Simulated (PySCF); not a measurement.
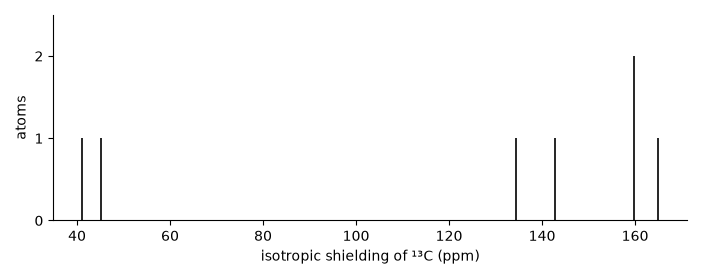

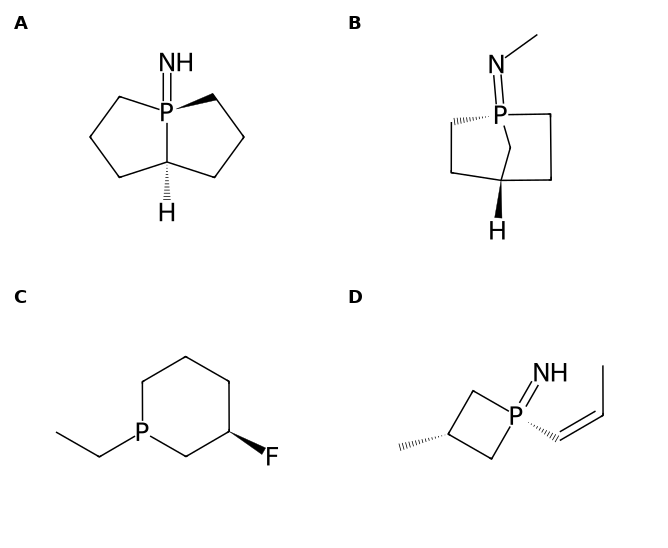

The sticks are computed shieldings of one of the molecules, for one fixed geometry (GFN2-xTB) with near-equal lines merged to their mean. Low shielding means a high chemical shift. Method: GIAO PBE0/pcSseg-1 NMR shielding, non-relativistic, gas phase (PySCF 2.14.0).

**Which molecule gives this pattern?**

D, `C/C=C\[P@]1(=N)C[C@H](C)C1`. Its 7 C atoms give lines at 41.1, 45.1, 134.4, 142.8, 159.8 (2 atoms), 165.0 ppm.

The geometry is semi-empirical. Around P such bond lengths and angles can be off by a tenth of an ångström or more and by several degrees, and values that hang on the shape move with them.

Run times: 4 timed runs behind this (PBE0/pcSseg-1 NMR shielding; inputs of 23 atoms) took 2.3 to 2.6 min of wall time each, on one thread (processor not recorded).
